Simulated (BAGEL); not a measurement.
# CH7NOSi (SMILES OCN[SiH3]): HF/cc-pVDZ (density fitting with cc-pvqz-jkfit)

What is the vertical singlet–triplet gap of CH7NOSi at HF/cc-pVDZ (density fitting with cc-pvqz-jkfit)? 

The results are computed with BAGEL 1.2.2.

## (1) The structure to begin with

CH7NOSi has 11 atoms, charge 0, and is taken as a singlet. SMILES: `OCN[SiH3]`. Geometry: relaxed at PBE0-D4/def2-TZVP. This is one conformer, not always the lowest.

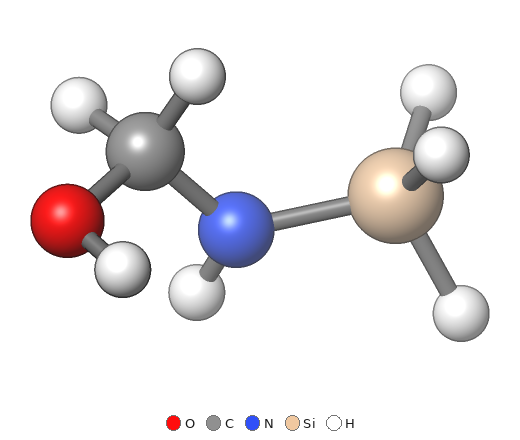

The structure, seen from a chosen angle (oxygen red, carbon grey, nitrogen blue, silicon light orange, hydrogen white).

## (2) The energy at HF/cc-pVDZ (density fitting with cc-pvqz-jkfit)

The input, input.json:

```json
{ "bagel" : [

{
  "title" : "molecule",
  "basis" : "cc-pvdz.json",
  "df_basis" : "cc-pvqz-jkfit",
  "angstrom" : true,
  "geometry" : [
    { "atom" : "O", "xyz" : [   -1.208000,    1.808500,   -0.668400 ] },
    { "atom" : "C", "xyz" : [   -0.009800,    1.197800,   -0.260600 ] },
    { "atom" : "N", "xyz" : [    0.021500,   -0.204300,   -0.552200 ] },
    { "atom" : "Si", "xyz" : [    0.472500,   -1.425900,    0.571200 ] },
    { "atom" : "H", "xyz" : [   -1.930700,    1.291100,   -0.299300 ] },
    { "atom" : "H", "xyz" : [    0.776900,    1.753100,   -0.781300 ] },
    { "atom" : "H", "xyz" : [    0.150800,    1.320600,    0.820400 ] },
    { "atom" : "H", "xyz" : [    0.033200,   -0.410500,   -1.539700 ] },
    { "atom" : "H", "xyz" : [   -0.212700,   -1.140500,    1.860100 ] },
    { "atom" : "H", "xyz" : [    1.934400,   -1.515500,    0.858100 ] },
    { "atom" : "H", "xyz" : [    0.037100,   -2.731600,    0.012700 ] }
  ]
},
{ "title" : "hf" },
{ "title" : "print", "file" : "orbitals.molden", "orbitals" : true }

]}
```

The basis set cc-pVDZ is read from a file made from the Basis Set Exchange's data (not shown).

Launch:

```bash
$ BAGEL_NUM_THREADS=1 BAGEL input.json > input.out
```

Log:

```text
* using 1 threads per process

  ===============================================================
  ===============================================================

  *** Geometry ***

  { "atom" : "O", "xyz" : [     -2.282789,      3.417570,     -1.263093 ] },
  { "atom" : "C", "xyz" : [     -0.018519,      2.263514,     -0.492463 ] },
  { "atom" : "N", "xyz" : [      0.040629,     -0.386071,     -1.043507 ] },
  { "atom" : "Si", "xyz" : [      0.892896,     -2.694560,      1.079412 ] },
  { "atom" : "H", "xyz" : [     -3.648494,      2.439825,     -0.565595 ] },
  { "atom" : "H", "xyz" : [      1.468128,      3.312879,     -1.476443 ] },
  { "atom" : "H", "xyz" : [      0.284971,      2.495572,      1.550331 ] },
  { "atom" : "H", "xyz" : [      0.062739,     -0.775733,     -2.909611 ] },
  { "atom" : "H", "xyz" : [     -0.401945,     -2.155233,      3.515080 ] },
  { "atom" : "H", "xyz" : [      3.655486,     -2.863880,      1.621574 ] },
  { "atom" : "H", "xyz" : [      0.070109,     -5.161976,      0.024000 ] },

  Number of auxiliary basis functions:      823

  Since a DF basis is specified, we compute 2- and 3-index integrals:
    o Being stored without compression. Storage requirement is 0.059 GB

  Number of basis functions:       95
  Number of electrons      :       42

    * METHOD: MOLECULE                             0.67

  *** RHF ***

  === Nuclear Repulsion ===
   173.7281603865

      * DIIS with orbital gradients will be used.

  === RHF iteration (cc-pvdz.json) ===
      0       -459.95663199          0.01498084           0.12
      1       -460.13422978          0.00917272           0.10
      2       -460.19719099          0.00133243           0.10
      3       -460.19907412          0.00019892           0.10
      4       -460.19911181          0.00005394           0.10
      5       -460.19911563          0.00001343           0.10
      6       -460.19911589          0.00000550           0.10
      7       -460.19911593          0.00000169           0.10
      8       -460.19911593          0.00000050           0.10
      9       -460.19911593          0.00000015           0.10
     10       -460.19911593          0.00000005           0.11
     11       -460.19911593          0.00000001           0.11
     12       -460.19911593          0.00000000           0.10
    * SCF iteration converged.

    * Permanent dipole moment:
           (   -0.092095,     0.359632,    -0.035194) a.u.

    * METHOD: HF                                   1.55

    * METHOD: PRINT                                0.01

  ===============================================================
```

Wall time 2.5 s (1 thread of Intel Xeon 6975P-C (Granite Rapids), shared host); peak memory 0.2 GiB.

## (3) The triplet at the same level

The input, input.json:

```json
{ "bagel": [

{
  "title": "molecule",
  "basis": "cc-pvdz.json",
  "df_basis": "cc-pvqz-jkfit",
  "angstrom": true,
  "geometry": [
    { "atom": "O", "xyz": [      -1.208000,       1.808500,      -0.668400 ] },
    { "atom": "C", "xyz": [      -0.009800,       1.197800,      -0.260600 ] },
    { "atom": "N", "xyz": [       0.021500,      -0.204300,      -0.552200 ] },
    { "atom": "Si", "xyz": [       0.472500,      -1.425900,       0.571200 ] },
    { "atom": "H", "xyz": [      -1.930700,       1.291100,      -0.299300 ] },
    { "atom": "H", "xyz": [       0.776900,       1.753100,      -0.781300 ] },
    { "atom": "H", "xyz": [       0.150800,       1.320600,       0.820400 ] },
    { "atom": "H", "xyz": [       0.033200,      -0.410500,      -1.539700 ] },
    { "atom": "H", "xyz": [      -0.212700,      -1.140500,       1.860100 ] },
    { "atom": "H", "xyz": [       1.934400,      -1.515500,       0.858100 ] },
    { "atom": "H", "xyz": [       0.037100,      -2.731600,       0.012700 ] }
  ]
},

{
  "title": "uhf",
  "nopen": 2
},

{
  "title": "print",
  "file": "orbitals.molden",
  "orbitals": true
}

]}
```

The basis set cc-pVDZ is read from a file made from the Basis Set Exchange's data (not shown).

Launch:

```bash
$ BAGEL_NUM_THREADS=1 BAGEL input.json > input.out
```

Log:

```text
* using 1 threads per process

  ===============================================================
  ===============================================================

  *** Geometry ***

  { "atom" : "O", "xyz" : [     -2.282789,      3.417570,     -1.263093 ] },
  { "atom" : "C", "xyz" : [     -0.018519,      2.263514,     -0.492463 ] },
  { "atom" : "N", "xyz" : [      0.040629,     -0.386071,     -1.043507 ] },
  { "atom" : "Si", "xyz" : [      0.892896,     -2.694560,      1.079412 ] },
  { "atom" : "H", "xyz" : [     -3.648494,      2.439825,     -0.565595 ] },
  { "atom" : "H", "xyz" : [      1.468128,      3.312879,     -1.476443 ] },
  { "atom" : "H", "xyz" : [      0.284971,      2.495572,      1.550331 ] },
  { "atom" : "H", "xyz" : [      0.062739,     -0.775733,     -2.909611 ] },
  { "atom" : "H", "xyz" : [     -0.401945,     -2.155233,      3.515080 ] },
  { "atom" : "H", "xyz" : [      3.655486,     -2.863880,      1.621574 ] },
  { "atom" : "H", "xyz" : [      0.070109,     -5.161976,      0.024000 ] },

  Number of auxiliary basis functions:      823

  Since a DF basis is specified, we compute 2- and 3-index integrals:
    o Being stored without compression. Storage requirement is 0.059 GB

  Number of basis functions:       95
  Number of electrons      :       42

    * METHOD: MOLECULE                             0.57

  *** Open-shell HF ***

  === Nuclear Repulsion ===
   173.7281603865

      * DIIS with orbital gradients will be used.

  === UHF iteration (cc-pvdz.json) ===
      0       -459.65918236          0.02814619           0.22
      1       -459.85457462          0.01974762           0.23
      2       -459.92281047          0.01080019           0.22
      3       -459.95601357          0.00291203           0.22
      4       -459.96626271          0.00130247           0.22
      5       -459.96782897          0.00069144           0.23
      6       -459.96847250          0.00036045           0.22
      7       -459.96875033          0.00023103           0.22
      8       -459.96889464          0.00012027           0.22
      9       -459.96894707          0.00008683           0.22
     10       -459.96897194          0.00006056           0.22
     11       -459.96898931          0.00003998           0.23
     12       -459.96899723          0.00002542           0.22
     13       -459.96899965          0.00001321           0.22
     14       -459.96900019          0.00000733           0.22
     15       -459.96900035          0.00000474           0.22
     16       -459.96900042          0.00000300           0.22
     17       -459.96900046          0.00000153           0.22
     18       -459.96900046          0.00000106           0.22
     19       -459.96900047          0.00000072           0.22
     20       -459.96900047          0.00000035           0.23
     21       -459.96900047          0.00000023           0.23
     22       -459.96900047          0.00000017           0.30
     23       -459.96900047          0.00000011           0.23
     24       -459.96900047          0.00000008           0.22
     25       -459.96900047          0.00000005           0.23
     26       -459.96900047          0.00000003           0.22
     27       -459.96900047          0.00000002           0.22
     28       -459.96900047          0.00000001           0.21
     29       -459.96900047          0.00000001           0.22
    * SCF iteration converged.

    * S^2 (UHF) is 2.0146

    * Permanent dipole moment:
           (    0.400031,    -0.908529,     0.073369) a.u.

    * METHOD: UHF                                  6.98

    * METHOD: PRINT                                0.01

  ===============================================================
```

It took 8.1 s on 1 thread of Intel Xeon 6975P-C (Granite Rapids), shared host; peak memory 0.2 GiB.

## (4) Outcome

At HF/cc-pVDZ (density fitting with cc-pvqz-jkfit):

| quantity | value |
| --- | --- |
| singlet: total energy | -460.19912 Eh |
| singlet: dipole moment | 0.95 D |
| singlet: HOMO energy | -10.51 eV |
| singlet: LUMO energy | 4.13 eV |
| singlet: HOMO–LUMO gap | 14.64 eV |
| triplet: total energy | -459.96900 Eh |
| triplet: dipole moment | 2.53 D |
| triplet: ⟨S²⟩ | 2.015 |
| vertical energy of the triplet above the singlet | 6.262 eV |

In words: At this shape the triplet lies 6.26 eV (604 kJ/mol) above the singlet.
